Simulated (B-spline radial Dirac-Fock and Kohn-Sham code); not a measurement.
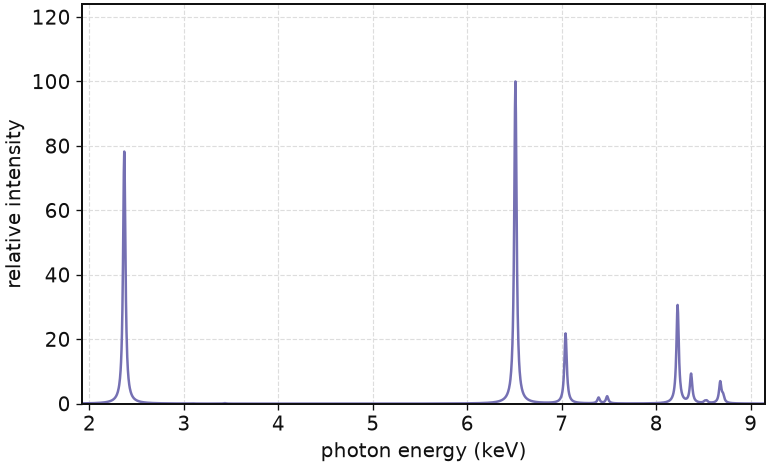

X-ray emission lines that fill an M1 (3s) hole, broadened by a Lorentzian of 30 eV full width. Multiplet splitting by the open shell is left out. The figure is for Sg⁷⁺, configuration [Rn] 5f13. Method: independent-particle rates on relativistic LDA orbitals of the hole state (multipoles to L = 3), energies from Dirac–Fock ΔSCF (computed with a B-spline radial code). Widths ruled by Coster–Kronig decay come out up to twice the measured ones in this model.

What multipole carries the M1-N5 line?

Answer. E2; it is forbidden as an electric dipole and holds 0.87 % of the emission.

What are the natural width, lifetime and fluorescence yield of the M1 hole?

Answer. Width 20.1 eV, lifetime 0.0327 fs, fluorescence yield 0.0147.

Which line is the strongest, where is it and what share of the photons does it carry?

Answer. M1-N2 at 6.5091 keV, 39.4 % of the radiative decays.

How far apart are M1-N2 and M1-M3, and what is their intensity ratio?

Answer. 4.14 keV apart, with M1-M3 at 0.78 of the intensity of M1-N2.
